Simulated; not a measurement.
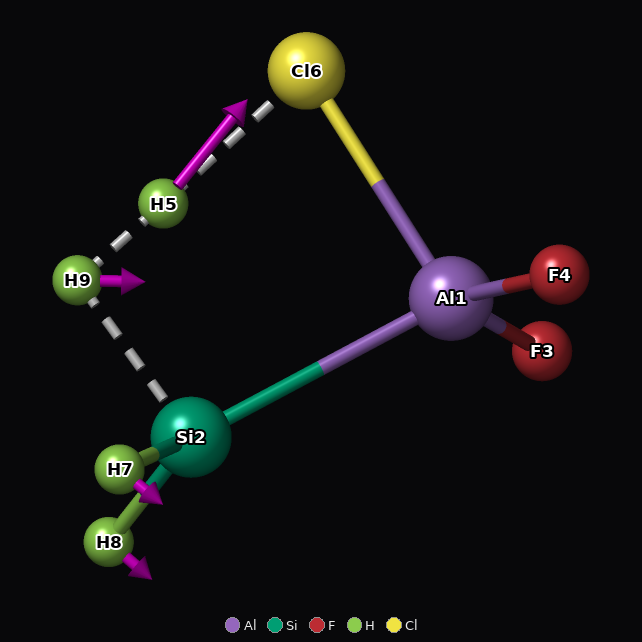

The arrows show one normal mode. Broken sticks mark bonds that form or break. Harmonic vibrations computed with RKS PBE0-D4/def2-TZVP at a stationary point of the same level. It is a saddle point of order 1.

> At what wavenumber does it lie?

503i cm⁻¹; it is mode 1 of 21 counted from the lowest. It is the reaction coordinate: H5–H9 forms (0.97 Å), Si2–H9 breaks (1.64 Å), H5–Cl6 breaks (1.65 Å), or the reverse.

Cost: the PBE0-D4/def2-TZVP vibrational analysis behind this (9 atoms in its input) took 2.6 min (wall time) on 4 threads of AMD EPYC 7R43. The host was shared, and the program was a development build.
